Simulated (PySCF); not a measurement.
NMR shielding calculation of C6H10S

C6H10S, computed with GIAO HSE06/def2-SVP NMR shielding, non-relativistic, gas phase (PySCF 2.14.0).

Some settings of this run were made unusual or wrong on purpose. The geometry comes from this level: GFN2-xTB. Figures and captions count atoms from 1; the log counts them from 0 in places.

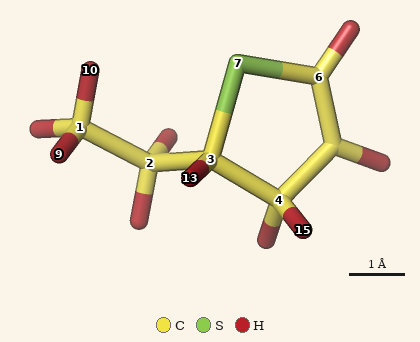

*The structure as given in the input (stick view, seen on its broad side; atoms are numbered from 1 in the order of the input).*

Input file
```
{"job": {"kind": "nmr", "xc": "HSE06", "basis": "def2-SVP", "pop": false, "scf": {"guess": "random", "max_cycle": 89}}, "charge": 0, "multiplicity": 1}
C     -2.403655     0.060051    -0.431397
C     -1.134758    -0.513073     0.184905
C     -0.040537     0.539620     0.338621
C      1.208530    -0.003842     1.046145
C      2.245080    -0.294133     0.003972
C      2.009515     0.217581    -1.194022
S      0.508559     1.100907    -1.333371
H     -3.147993    -0.721256    -0.562514
H     -2.822209     0.833865     0.209094
H     -2.186386     0.499144    -1.402444
H     -1.364046    -0.923630     1.172243
H     -0.755966    -1.326473    -0.438200
H     -0.444120     1.419500     0.842379
H      0.959919    -0.904475     1.612648
H      1.606060     0.731098     1.754269
H      3.125273    -0.860097     0.256075
H      2.629736     0.157242    -2.068313
```

The first line tells a small driver script what to run in PySCF; the rest is the geometry in Å.

Command:
```bash
OMP_NUM_THREADS=1 python <driver script> task.json out
```

The program's output
```
start from random orthonormal orbitals
final grid: 132720 points
cycle   1  E = -524.6873544737  dE = -3.341e+02  |g| = 1.007e+01  |ddm| = 6.215e+02
cycle   2  E = -347.1930818671  dE =  1.775e+02  |g| = 1.621e+01  |ddm| = 8.496e+01
cycle   3  E = -566.6657301026  dE = -2.195e+02  |g| = 1.161e+01  |ddm| = 9.537e+01
cycle   4  E = -558.4646129229  dE =  8.201e+00  |g| = 1.142e+01  |ddm| = 8.463e+01
cycle   5  E = -625.0957870296  dE = -6.663e+01  |g| = 3.488e+00  |ddm| = 5.712e+01
cycle   6  E = -625.9955744600  dE = -8.998e-01  |g| = 3.875e+00  |ddm| = 2.730e+01
cycle   7  E = -631.9030611118  dE = -5.907e+00  |g| = 9.168e-01  |ddm| = 2.012e+01
cycle   8  E = -632.0719661511  dE = -1.689e-01  |g| = 5.464e-01  |ddm| = 1.840e+00
cycle   9  E = -632.1380032161  dE = -6.604e-02  |g| = 2.260e-01  |ddm| = 8.827e-01
cycle  10  E = -632.1513348383  dE = -1.333e-02  |g| = 7.702e-02  |ddm| = 3.900e-01
cycle  11  E = -632.1527089680  dE = -1.374e-03  |g| = 3.146e-02  |ddm| = 1.051e-01
cycle  12  E = -632.1529588877  dE = -2.499e-04  |g| = 6.404e-03  |ddm| = 3.787e-02
cycle  13  E = -632.1529683746  dE = -9.487e-06  |g| = 2.441e-03  |ddm| = 9.463e-03
cycle  14  E = -632.1529700119  dE = -1.637e-06  |g| = 6.136e-04  |ddm| = 4.237e-03
cycle  15  E = -632.1529700940  dE = -8.205e-08  |g| = 1.593e-04  |ddm| = 1.163e-03
cycle  16  E = -632.1529701000  dE = -6.022e-09  |g| = 5.193e-05  |ddm| = 2.043e-04
cycle  17  E = -632.1529701006  dE = -6.605e-10  |g| = 1.064e-05  |ddm| = 7.094e-05
converged SCF energy = -632.1529701006

GIAO shielding tensors (ppm)
atom      isotropic    diamagn.    paramagn.     s11        s22        s33       span
  0 C      181.654     244.296     -62.642    169.831    179.387    195.745     25.913
  1 C      160.877     246.319     -85.442    139.815    163.305    179.510     39.694
  2 C      140.576     249.298    -108.722    103.415    155.506    162.807     59.392
  3 C      152.495     247.580     -95.086    125.409    158.201    173.873     48.464
  4 C       80.094     249.500    -169.406     -4.645     98.610    146.317    150.962
  5 C       68.420     255.547    -187.127    -20.843     82.996    143.108    163.951
  6 S      466.902    1057.201    -590.299    336.133    353.026    711.549    375.416
  7 H       30.915      27.939       2.976     26.242     27.824     38.680     12.438
  8 H       31.228      29.702       1.525     27.160     28.923     37.600     10.440
  9 H       30.421      30.727      -0.306     24.671     31.787     34.805     10.134
 10 H       30.562      31.799      -1.237     25.283     29.849     36.554     11.271
 11 H       30.301      32.727      -2.425     25.953     30.782     34.169      8.216
 12 H       28.667      33.419      -4.752     25.407     26.956     33.638      8.231
 13 H       29.371      31.395      -2.024     24.756     28.677     34.681      9.925
 14 H       28.697      28.977      -0.279     23.763     26.806     35.523     11.760
 15 H       26.672      29.536      -2.864     24.272     25.675     30.069      5.797
 16 H       26.092      30.358      -4.265     24.012     25.867     28.398      4.386
```

What the run reported

```tsv
quantity	value
outcome	converged
total energy	−632.152970 hartree
HOMO	−5.32 eV
LUMO	0.17 eV
dipole moment	1.54 D
isotropic shielding, C	68.4 to 181.7 ppm
isotropic shielding, S	466.9 ppm
isotropic shielding, H	26.1 to 31.2 ppm
hardware	1 CPU thread, shared host
wall time	36 s
peak memory	0.91 GiB
```

Diagnosis

Some settings of this run were drawn to be unusual or wrong. It converged; results that depend on the unusual settings are not reference values.

Hardware used: one thread of AMD EPYC 7R13. The machine was shared with other jobs.
